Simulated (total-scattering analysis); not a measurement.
# Pair function of liquid Zr

1000 atoms of liquid Zr at 2430 K were simulated by classical molecular dynamics, EAM Zr potential (Mendelev and Ackland, Philos. Mag. Lett. 87, 349 (2007)). The density is 5.94 g/cm³. All curves are averages over 8.0 ps. How it was made: 1000 atoms placed at random at 6.06 g/cm³, melted at 2870 K for 8 ps, cooled at 100 K/ps.

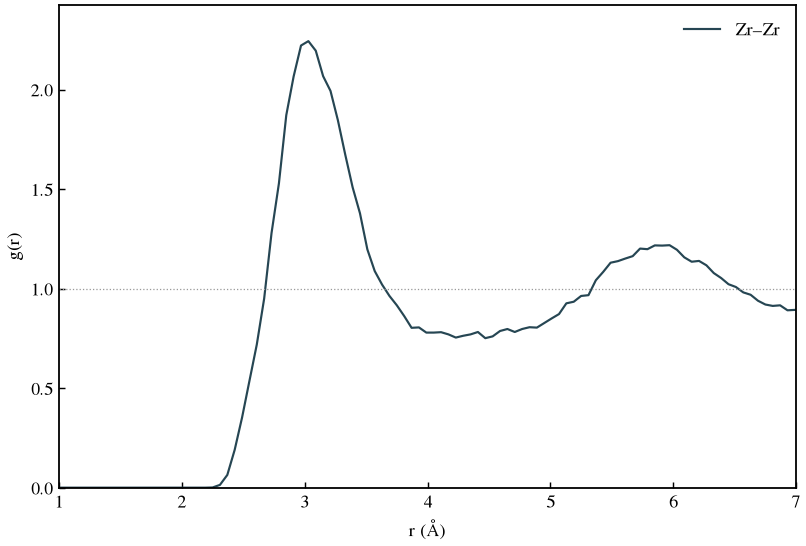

The Zr–Zr curve has its first peak at 3.00 Å and its first minimum at 4.26 Å. Counting up to there gives 12.33 Zr atoms around each Zr. g(r) doesn't fall to zero there (it stays at 0.77), so the count depends somewhat on where the shell is taken to end. At larger r the curves settle towards 1, since the order is only local.

Cost of the run (LAMMPS, dynamics of 37434 steps in all, Zr, 1000 atoms): 53 s of wall time on 1 thread of Intel Xeon 6975P-C (Granite Rapids), shared host.
